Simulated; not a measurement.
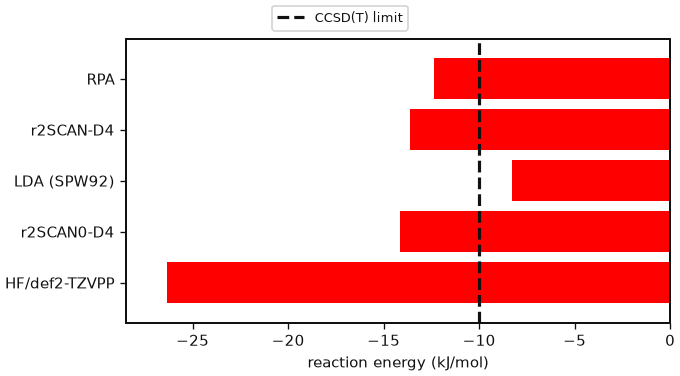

Electronic reaction energy of GaH₃SeO₂ ([OH][Ga]([OH])[SeH]) + HCl (Cl) → GaH₂O₂Cl ([OH][Ga]([OH])[Cl]) + H₂Se ([SeH2]) (SMILES in brackets) at several levels (functionals in def2-TZVPP unless a basis is named), isolated molecules at PBE0-D4 triple-zeta geometries, minima by their frequencies, no zero-point or thermal terms. The line is frozen-core CCSD(T) at the basis limit (MP2 extrapolated from triple and quadruple zeta, plus CCSD(T) less MP2 in a smaller set). RPA holds a correlation term that converges slowly with the basis, so part of the distance to the limit is basis error.

### What do zero-point energy and temperature add?

Zero-point change 0.1 kJ/mol; at 298.15 K and 1 bar the CCSD(T) limit plus thermal terms gives an enthalpy of reaction of −11.4 and a free energy of −13.3 kJ/mol (harmonic PBE0-D4 modes, ideal gas).

### Give the values.

```csv
level,kJ/mol,less CCSD(T) limit
RPA,−12.4,−2.4
r2SCAN-D4,−13.6,−3.6
LDA (SPW92),−8.3,1.8
r2SCAN0-D4,−14.2,−4.1
HF/def2-TZVPP,−26.4,−16.3
CCSD(T) limit,−10.0,0.0
```

Known limits of this run: no scalar relativity up to krypton; outer-core shells are correlated without core-valence functions, which makes the correlated values less sure.
